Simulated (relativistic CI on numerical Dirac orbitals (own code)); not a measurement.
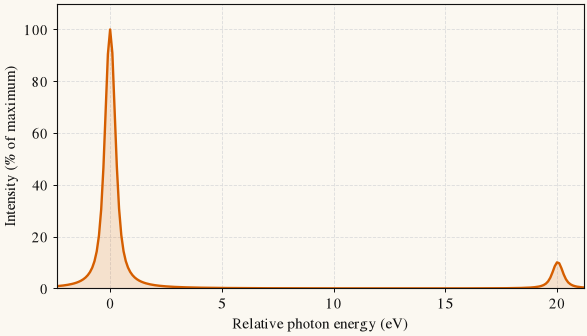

L₂,₃ X-ray absorption of nominal Cu²⁺ (d⁹) with Δ = −1.5, U_dd = 7.5, U_pd = 8.8, 10Dq = −0.15 (ligand 0), V(eg) = 1.52, V(t2g) = −2.59 eV, final-state hopping scaled by 1. Charge-transfer multiplet model of a cubic metal–ligand cluster, up to 1 ligand hole (L), atomic integrals computed for Dirac–Coulomb–Breit ions and scaled by 0.9, 300 K, Voigt broadening (Lorentzian 0.4 eV, Gaussian 0.3 eV). Energies are counted from the highest peak in the lower part of the range.

Describe the spectrum and the ground state.

Answer. The main maxima lie at 0.0 eV (100) and 20.0 eV (10), heights in % of the largest. The features below about 14 eV belong to the L₃ edge, those above mostly to the L₂ edge. The ground state is 37 % d⁹ and 63 % d¹⁰L, with 9.63 d electrons and S = 0.50.
